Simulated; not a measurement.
# Molecular dynamics of GeHF3 (part 1 of 3)

The run: molecular dynamics of GeHF3. Method and program: RKS PBE-D4/def2-SVP.

It belongs to a series of runs on one base structure; here: dynamics from the highest image of the converged band. Figures and captions count atoms from 1; the log counts them from 0 in places.

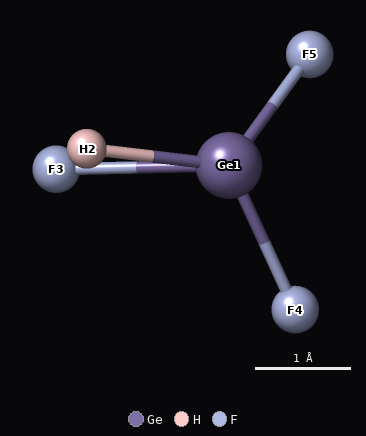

Fig. 1: The input geometry (ball-and-stick view, seen at a tilt; atoms are numbered from 1 in the order of the input). Sticks mark near contacts. Bond lengths as drawn: F–Ge 1.75 to 1.96 Å and Ge–H 1.62 Å.

## The input
```yaml
crystal:
  periodic: [false, false, false]
  atoms:
    - { symbol: Ge, position_ang: [-0.208047, -0.012513, 0.345244] }
    - { symbol: H, position_ang: [0.962811, -0.001595, 1.471881] }
    - { symbol: F, position_ang: [1.750828, 0.02099, 0.32322] }
    - { symbol: F, position_ang: [-0.668928, 1.361746, -0.629565] }
    - { symbol: F, position_ang: [-0.643263, -1.368628, -0.666079] }
basis:
  gaussian: { orbitals: def2-SVP }
hamiltonian:
  xc: pbe
  dispersion: d4
md:
  timestep: 0.5
  n_steps: 200
  ensemble: nve
  temperature: 100.0
  initial_velocities: maxwell_boltzmann
  seed: 11423
```

Run as:
```bash
dft run input.yaml --threads 1 --pin off --max-ram 2048MiB --backend cpu --events-out ev --progress --plain --runs-dir out
```

## The program's output
```
Engine: dft, x86_64-unknown-linux-gnu
Functional definition: PBE
  parameter kappa = 0.804
  parameter beta = 0.06672455060314922
  exchange = pbe_x(kappa = kappa, mu = beta*pi^2/3)
  correlation = pbe_c(beta = beta)
853 factors; their error is unknown
mean field evaluation 1: about -64650.8436 eV, gradient 5.8e1 eV
mean field evaluation 2: about -64610.3939 eV, gradient 1.6e2 eV
mean field evaluation 4: about -64655.8017 eV, gradient 1.3e1 eV
mean field evaluation 8: about -64656.1103 eV, gradient 2.1e-1 eV
mean field evaluation 16: about -64656.0481 eV, gradient 8.7e-5 eV
mean field -64656.04811682 eV, -2376.0659428498 hartree, gradient 1.2e-5 eV, S^2 0.000000; 0 other end points of the search recorded, 0 dependent functions left out
the calculation of the forces begins
reference -64656.04814355 eV, -2376.0659438319 hartree; 30, 30 occupied and 49, 49 virtual orbitals, 853 factors
md step     0: t =     0.00 fs  T =   100.0 K  F+E_penalty+E_count = -64656.11789171 eV  E_kin = 0.038778 eV  conserved = -64656.07911371 eV  (27 SCF iters)
these checks for a lower state are left out or cut short: starts, cluster_reference, orbital_swaps, neighbouring_geometries, increment
853 factors; their error is unknown
mean field -64656.04812783 eV, -2376.0659432544 hartree, gradient 8.5e-6 eV, S^2 0.000000; 0 other end points of the search recorded, 0 dependent functions left out
the calculation of the forces begins
reference -64656.04815456 eV, -2376.0659442367 hartree; 30, 30 occupied and 49, 49 virtual orbitals, 853 factors
md step     1: t =     0.50 fs  T =   100.0 K  F+E_penalty+E_count = -64656.11790827 eV  E_kin = 0.038794 eV  conserved = -64656.07911382 eV  (31 SCF iters)
[... from here on the SCF iterations and repeated set-up lines of each step are left out, up to the last step ...]
md step     2: t =     1.00 fs  T =    98.7 K  F+E_penalty+E_count = -64656.11738344 eV  E_kin = 0.038273 eV  conserved = -64656.07911027 eV  (31 SCF iters)
md step     3: t =     1.50 fs  T =    96.1 K  F+E_penalty+E_count = -64656.11637552 eV  E_kin = 0.037272 eV  conserved = -64656.07910327 eV  (31 SCF iters)
md step     4: t =     2.00 fs  T =    92.6 K  F+E_penalty+E_count = -64656.11499566 eV  E_kin = 0.035904 eV  conserved = -64656.07909207 eV  (31 SCF iters)
md step     5: t =     2.50 fs  T =    88.5 K  F+E_penalty+E_count = -64656.11340278 eV  E_kin = 0.034322 eV  conserved = -64656.07908060 eV  (31 SCF iters)
md step     6: t =     3.00 fs  T =    84.3 K  F+E_penalty+E_count = -64656.11177778 eV  E_kin = 0.032709 eV  conserved = -64656.07906878 eV  (31 SCF iters)
md step     7: t =     3.50 fs  T =    80.6 K  F+E_penalty+E_count = -64656.11030785 eV  E_kin = 0.031250 eV  conserved = -64656.07905808 eV  (31 SCF iters)
md step     8: t =     4.00 fs  T =    77.7 K  F+E_penalty+E_count = -64656.10916267 eV  E_kin = 0.030113 eV  conserved = -64656.07904973 eV  (31 SCF iters)
md step     9: t =     4.50 fs  T =    75.9 K  F+E_penalty+E_count = -64656.10847509 eV  E_kin = 0.029430 eV  conserved = -64656.07904459 eV  (31 SCF iters)
md step    10: t =     5.00 fs  T =    75.5 K  F+E_penalty+E_count = -64656.10832786 eV  E_kin = 0.029285 eV  conserved = -64656.07904286 eV  (31 SCF iters)
md step    11: t =     5.50 fs  T =    76.6 K  F+E_penalty+E_count = -64656.10874977 eV  E_kin = 0.029706 eV  conserved = -64656.07904422 eV  (31 SCF iters)
md step    12: t =     6.00 fs  T =    79.1 K  F+E_penalty+E_count = -64656.10972129 eV  E_kin = 0.030674 eV  conserved = -64656.07904767 eV  (30 SCF iters)
md step    13: t =     6.50 fs  T =    82.9 K  F+E_penalty+E_count = -64656.11119106 eV  E_kin = 0.032138 eV  conserved = -64656.07905326 eV  (30 SCF iters)
md step    14: t =     7.00 fs  T =    87.8 K  F+E_penalty+E_count = -64656.11309208 eV  E_kin = 0.034036 eV  conserved = -64656.07905649 eV  (30 SCF iters)
md step    15: t =     7.50 fs  T =    93.7 K  F+E_penalty+E_count = -64656.11537591 eV  E_kin = 0.036319 eV  conserved = -64656.07905717 eV  (30 SCF iters)
md step    16: t =     8.00 fs  T =   100.5 K  F+E_penalty+E_count = -64656.11803221 eV  E_kin = 0.038978 eV  conserved = -64656.07905389 eV  (30 SCF iters)
md step    17: t =     8.50 fs  T =   108.5 K  F+E_penalty+E_count = -64656.12111333 eV  E_kin = 0.042068 eV  conserved = -64656.07904581 eV  (28 SCF iters)
md step    18: t =     9.00 fs  T =   117.9 K  F+E_penalty+E_count = -64656.12475124 eV  E_kin = 0.045720 eV  conserved = -64656.07903154 eV  (30 SCF iters)
md step    19: t =     9.50 fs  T =   129.4 K  F+E_penalty+E_count = -64656.12917228 eV  E_kin = 0.050161 eV  conserved = -64656.07901089 eV  (30 SCF iters)
md step    20: t =    10.00 fs  T =   143.7 K  F+E_penalty+E_count = -64656.13470406 eV  E_kin = 0.055720 eV  conserved = -64656.07898376 eV  (30 SCF iters)
md step    21: t =    10.50 fs  T =   162.0 K  F+E_penalty+E_count = -64656.14177989 eV  E_kin = 0.062830 eV  conserved = -64656.07894979 eV  (30 SCF iters)
md step    22: t =    11.00 fs  T =   185.8 K  F+E_penalty+E_count = -64656.15094163 eV  E_kin = 0.072032 eV  conserved = -64656.07890914 eV  (30 SCF iters)
md step    23: t =    11.50 fs  T =   216.6 K  F+E_penalty+E_count = -64656.16283962 eV  E_kin = 0.083978 eV  conserved = -64656.07886207 eV  (30 SCF iters)
md step    24: t =    12.00 fs  T =   256.4 K  F+E_penalty+E_count = -64656.17823016 eV  E_kin = 0.099421 eV  conserved = -64656.07880939 eV  (29 SCF iters)
md step    25: t =    12.50 fs  T =   307.4 K  F+E_penalty+E_count = -64656.19796515 eV  E_kin = 0.119212 eV  conserved = -64656.07875337 eV  (30 SCF iters)
md step    26: t =    13.00 fs  T =   372.0 K  F+E_penalty+E_count = -64656.22296263 eV  E_kin = 0.144263 eV  conserved = -64656.07869916 eV  (29 SCF iters)
md step    27: t =    13.50 fs  T =   452.5 K  F+E_penalty+E_count = -64656.25413646 eV  E_kin = 0.175479 eV  conserved = -64656.07865790 eV  (29 SCF iters)
md step    28: t =    14.00 fs  T =   550.8 K  F+E_penalty+E_count = -64656.29224367 eV  E_kin = 0.213593 eV  conserved = -64656.07865099 eV  (30 SCF iters)
md step    29: t =    14.50 fs  T =   667.6 K  F+E_penalty+E_count = -64656.33758311 eV  E_kin = 0.258865 eV  conserved = -64656.07871791 eV  (28 SCF iters)
md step    30: t =    15.00 fs  T =   800.8 K  F+E_penalty+E_count = -64656.38945192 eV  E_kin = 0.310527 eV  conserved = -64656.07892466 eV  (29 SCF iters, 3 dispersion substeps)
md step    31: t =    15.50 fs  T =   943.6 K  F+E_penalty+E_count = -64656.44527438 eV  E_kin = 0.365916 eV  conserved = -64656.07935822 eV  (28 SCF iters, 3 dispersion substeps)
md step    32: t =    16.00 fs  T =  1081.5 K  F+E_penalty+E_count = -64656.49949505 eV  E_kin = 0.419403 eV  conserved = -64656.08009177 eV  (28 SCF iters, 3 dispersion substeps)
md step    33: t =    16.50 fs  T =  1190.9 K  F+E_penalty+E_count = -64656.54285804 eV  E_kin = 0.461795 eV  conserved = -64656.08106262 eV  (28 SCF iters, 3 dispersion substeps)
md step    34: t =    17.00 fs  T =  1243.0 K  F+E_penalty+E_count = -64656.56387394 eV  E_kin = 0.482018 eV  conserved = -64656.08185597 eV  (28 SCF iters, 3 dispersion substeps)
md step    35: t =    17.50 fs  T =  1221.6 K  F+E_penalty+E_count = -64656.55531361 eV  E_kin = 0.473697 eV  conserved = -64656.08161662 eV  (27 SCF iters, 3 dispersion substeps)
md step    36: t =    18.00 fs  T =  1151.0 K  F+E_penalty+E_count = -64656.52602428 eV  E_kin = 0.446332 eV  conserved = -64656.07969227 eV  (28 SCF iters, 3 dispersion substeps)
md step    37: t =    18.50 fs  T =  1111.1 K  F+E_penalty+E_count = -64656.50794194 eV  E_kin = 0.430854 eV  conserved = -64656.07708753 eV  (26 SCF iters, 3 dispersion substeps)
md step    38: t =    19.00 fs  T =  1194.2 K  F+E_penalty+E_count = -64656.53951554 eV  E_kin = 0.463068 eV  conserved = -64656.07644758 eV  (27 SCF iters, 3 dispersion substeps)
md step    39: t =    19.50 fs  T =  1419.2 K  F+E_penalty+E_count = -64656.62915451 eV  E_kin = 0.550318 eV  conserved = -64656.07883632 eV  (26 SCF iters, 3 dispersion substeps)
md step    40: t =    20.00 fs  T =  1701.1 K  F+E_penalty+E_count = -64656.74169042 eV  E_kin = 0.659645 eV  conserved = -64656.08204570 eV  (26 SCF iters, 3 dispersion substeps)
md step    41: t =    20.50 fs  T =  1921.8 K  F+E_penalty+E_count = -64656.82887108 eV  E_kin = 0.745244 eV  conserved = -64656.08362725 eV  (26 SCF iters, 3 dispersion substeps)
md step    42: t =    21.00 fs  T =  2014.8 K  F+E_penalty+E_count = -64656.86456225 eV  E_kin = 0.781297 eV  conserved = -64656.08326497 eV  (25 SCF iters, 3 dispersion substeps)
md step    43: t =    21.50 fs  T =  1984.4 K  F+E_penalty+E_count = -64656.85142996 eV  E_kin = 0.769520 eV  conserved = -64656.08191040 eV  (25 SCF iters, 3 dispersion substeps)
md step    44: t =    22.00 fs  T =  1877.2 K  F+E_penalty+E_count = -64656.80837098 eV  E_kin = 0.727937 eV  conserved = -64656.08043397 eV  (26 SCF iters, 3 dispersion substeps)
md step    45: t =    22.50 fs  T =  1749.1 K  F+E_penalty+E_count = -64656.75749784 eV  E_kin = 0.678257 eV  conserved = -64656.07924111 eV  (26 SCF iters, 3 dispersion substeps)
md step    46: t =    23.00 fs  T =  1647.8 K  F+E_penalty+E_count = -64656.71740655 eV  E_kin = 0.638988 eV  conserved = -64656.07841852 eV  (26 SCF iters, 3 dispersion substeps)
md step    47: t =    23.50 fs  T =  1607.4 K  F+E_penalty+E_count = -64656.70126527 eV  E_kin = 0.623326 eV  conserved = -64656.07793925 eV  (26 SCF iters, 3 dispersion substeps)
md step    48: t =    24.00 fs  T =  1648.0 K  F+E_penalty+E_count = -64656.71685598 eV  E_kin = 0.639072 eV  conserved = -64656.07778382 eV  (26 SCF iters, 3 dispersion substeps)
md step    49: t =    24.50 fs  T =  1776.0 K  F+E_penalty+E_count = -64656.76668766 eV  E_kin = 0.688690 eV  conserved = -64656.07799764 eV  (26 SCF iters, 3 dispersion substeps)
md step    50: t =    25.00 fs  T =  1982.0 K  F+E_penalty+E_count = -64656.84727723 eV  E_kin = 0.768575 eV  conserved = -64656.07870200 eV  (26 SCF iters, 3 dispersion substeps)
md step    51: t =    25.50 fs  T =  2236.8 K  F+E_penalty+E_count = -64656.94744886 eV  E_kin = 0.867399 eV  conserved = -64656.08005025 eV  (25 SCF iters, 3 dispersion substeps)
md step    52: t =    26.00 fs  T =  2487.0 K  F+E_penalty+E_count = -64657.04646327 eV  E_kin = 0.964399 eV  conserved = -64656.08206386 eV  (26 SCF iters, 3 dispersion substeps)
md step    53: t =    26.50 fs  T =  2657.2 K  F+E_penalty+E_count = -64657.11466604 eV  E_kin = 1.030410 eV  conserved = -64656.08425597 eV  (26 SCF iters, 3 dispersion substeps)
md step    54: t =    27.00 fs  T =  2674.4 K  F+E_penalty+E_count = -64657.12223712 eV  E_kin = 1.037075 eV  conserved = -64656.08516230 eV  (26 SCF iters, 3 dispersion substeps)
md step    55: t =    27.50 fs  T =  2524.1 K  F+E_penalty+E_count = -64657.06159434 eV  E_kin = 0.978806 eV  conserved = -64656.08278852 eV  (26 SCF iters, 3 dispersion substeps)
md step    56: t =    28.00 fs  T =  2310.8 K  F+E_penalty+E_count = -64656.97359528 eV  E_kin = 0.896065 eV  conserved = -64656.07753048 eV  (26 SCF iters, 3 dispersion substeps)
md step    57: t =    28.50 fs  T =  2222.0 K  F+E_penalty+E_count = -64656.93614591 eV  E_kin = 0.861664 eV  conserved = -64656.07448231 eV  (26 SCF iters, 3 dispersion substeps)
md step    58: t =    29.00 fs  T =  2358.9 K  F+E_penalty+E_count = -64656.99220352 eV  E_kin = 0.914722 eV  conserved = -64656.07748108 eV  (26 SCF iters, 3 dispersion substeps)
md step    59: t =    29.50 fs  T =  2621.6 K  F+E_penalty+E_count = -64657.09938756 eV  E_kin = 1.016622 eV  conserved = -64656.08276574 eV  (26 SCF iters, 3 dispersion substeps)
md step    60: t =    30.00 fs  T =  2821.7 K  F+E_penalty+E_count = -64657.17940034 eV  E_kin = 1.094206 eV  conserved = -64656.08519413 eV  (26 SCF iters, 3 dispersion substeps)
md step    61: t =    30.50 fs  T =  2853.2 K  F+E_penalty+E_count = -64657.19071068 eV  E_kin = 1.106406 eV  conserved = -64656.08430465 eV  (26 SCF iters, 3 dispersion substeps)
md step    62: t =    31.00 fs  T =  2730.6 K  F+E_penalty+E_count = -64657.14094187 eV  E_kin = 1.058864 eV  conserved = -64656.08207821 eV  (26 SCF iters, 3 dispersion substeps)
md step    63: t =    31.50 fs  T =  2529.5 K  F+E_penalty+E_count = -64657.06089334 eV  E_kin = 0.980905 eV  conserved = -64656.07998846 eV  (26 SCF iters, 3 dispersion substeps)
md step    64: t =    32.00 fs  T =  2329.6 K  F+E_penalty+E_count = -64656.98191405 eV  E_kin = 0.903378 eV  conserved = -64656.07853584 eV  (25 SCF iters, 3 dispersion substeps)
md step    65: t =    32.50 fs  T =  2189.6 K  F+E_penalty+E_count = -64656.92681210 eV  E_kin = 0.849088 eV  conserved = -64656.07772452 eV  (27 SCF iters, 3 dispersion substeps)
md step    66: t =    33.00 fs  T =  2143.6 K  F+E_penalty+E_count = -64656.90870392 eV  E_kin = 0.831254 eV  conserved = -64656.07745036 eV  (27 SCF iters, 3 dispersion substeps)
md step    67: t =    33.50 fs  T =  2203.3 K  F+E_penalty+E_count = -64656.93206933 eV  E_kin = 0.854397 eV  conserved = -64656.07767251 eV  (25 SCF iters, 3 dispersion substeps)
md step    68: t =    34.00 fs  T =  2359.0 K  F+E_penalty+E_count = -64656.99322339 eV  E_kin = 0.914764 eV  conserved = -64656.07845895 eV  (27 SCF iters, 3 dispersion substeps)
md step    69: t =    34.50 fs  T =  2577.5 K  F+E_penalty+E_count = -64657.07943279 eV  E_kin = 0.999484 eV  conserved = -64656.07994833 eV  (27 SCF iters, 3 dispersion substeps)
md step    70: t =    35.00 fs  T =  2798.5 K  F+E_penalty+E_count = -64657.16737300 eV  E_kin = 1.085198 eV  conserved = -64656.08217524 eV  (25 SCF iters, 3 dispersion substeps)
md step    71: t =    35.50 fs  T =  2937.7 K  F+E_penalty+E_count = -64657.22382239 eV  E_kin = 1.139177 eV  conserved = -64656.08464569 eV  (26 SCF iters, 3 dispersion substeps)
md step    72: t =    36.00 fs  T =  2912.1 K  F+E_penalty+E_count = -64657.21499807 eV  E_kin = 1.129252 eV  conserved = -64656.08574595 eV  (26 SCF iters, 3 dispersion substeps)
md step    73: t =    36.50 fs  T =  2703.9 K  F+E_penalty+E_count = -64657.13165773 eV  E_kin = 1.048502 eV  conserved = -64656.08315584 eV  (26 SCF iters, 3 dispersion substeps)
md step    74: t =    37.00 fs  T =  2430.4 K  F+E_penalty+E_count = -64657.01972335 eV  E_kin = 0.942472 eV  conserved = -64656.07725097 eV  (26 SCF iters, 3 dispersion substeps)
md step    75: t =    37.50 fs  T =  2304.8 K  F+E_penalty+E_count = -64656.96770215 eV  E_kin = 0.893756 eV  conserved = -64656.07394644 eV  (27 SCF iters, 3 dispersion substeps)
md step    76: t =    38.00 fs  T =  2437.0 K  F+E_penalty+E_count = -64657.02255411 eV  E_kin = 0.945018 eV  conserved = -64656.07753622 eV  (26 SCF iters, 3 dispersion substeps)
md step    77: t =    38.50 fs  T =  2707.2 K  F+E_penalty+E_count = -64657.13318344 eV  E_kin = 1.049815 eV  conserved = -64656.08336829 eV  (26 SCF iters, 3 dispersion substeps)
md step    78: t =    39.00 fs  T =  2903.8 K  F+E_penalty+E_count = -64657.21174341 eV  E_kin = 1.126022 eV  conserved = -64656.08572146 eV  (26 SCF iters, 3 dispersion substeps)
md step    79: t =    39.50 fs  T =  2917.0 K  F+E_penalty+E_count = -64657.21561774 eV  E_kin = 1.131152 eV  conserved = -64656.08446619 eV  (25 SCF iters, 3 dispersion substeps)
md step    80: t =    40.00 fs  T =  2771.1 K  F+E_penalty+E_count = -64657.15653596 eV  E_kin = 1.074591 eV  conserved = -64656.08194507 eV  (26 SCF iters, 3 dispersion substeps)
md step    81: t =    40.50 fs  T =  2551.9 K  F+E_penalty+E_count = -64657.06929824 eV  E_kin = 0.989584 eV  conserved = -64656.07971390 eV  (26 SCF iters, 3 dispersion substeps)
md step    82: t =    41.00 fs  T =  2344.5 K  F+E_penalty+E_count = -64656.98736812 eV  E_kin = 0.909137 eV  conserved = -64656.07823075 eV  (26 SCF iters, 3 dispersion substeps)
md step    83: t =    41.50 fs  T =  2209.0 K  F+E_penalty+E_count = -64656.93405266 eV  E_kin = 0.856595 eV  conserved = -64656.07745752 eV  (26 SCF iters, 3 dispersion substeps)
md step    84: t =    42.00 fs  T =  2178.0 K  F+E_penalty+E_count = -64656.92185653 eV  E_kin = 0.844578 eV  conserved = -64656.07727871 eV  (26 SCF iters, 3 dispersion substeps)
md step    85: t =    42.50 fs  T =  2259.1 K  F+E_penalty+E_count = -64656.95369225 eV  E_kin = 0.876024 eV  conserved = -64656.07766821 eV  (26 SCF iters, 3 dispersion substeps)
md step    86: t =    43.00 fs  T =  2435.5 K  F+E_penalty+E_count = -64657.02317395 eV  E_kin = 0.944455 eV  conserved = -64656.07871902 eV  (28 SCF iters, 3 dispersion substeps)
md step    87: t =    43.50 fs  T =  2663.6 K  F+E_penalty+E_count = -64657.11347636 eV  E_kin = 1.032908 eV  conserved = -64656.08056881 eV  (27 SCF iters, 3 dispersion substeps)
md step    88: t =    44.00 fs  T =  2870.1 K  F+E_penalty+E_count = -64657.19608148 eV  E_kin = 1.112949 eV  conserved = -64656.08313256 eV  (26 SCF iters, 3 dispersion substeps)
md step    89: t =    44.50 fs  T =  2961.0 K  F+E_penalty+E_count = -64657.23372909 eV  E_kin = 1.148201 eV  conserved = -64656.08552843 eV  (26 SCF iters, 3 dispersion substeps)
md step    90: t =    45.00 fs  T =  2863.1 K  F+E_penalty+E_count = -64657.19580227 eV  E_kin = 1.110238 eV  conserved = -64656.08556467 eV  (25 SCF iters, 3 dispersion substeps)
```

Timing: the PBE-D4/def2-SVP dynamics run behind this (5 atoms in its input) took 3.4 min of wall time on one thread of Intel Xeon Platinum 8488C (Sapphire Rapids), with a peak memory of 0.17 GiB. The host was shared with other jobs. The program was a development build.
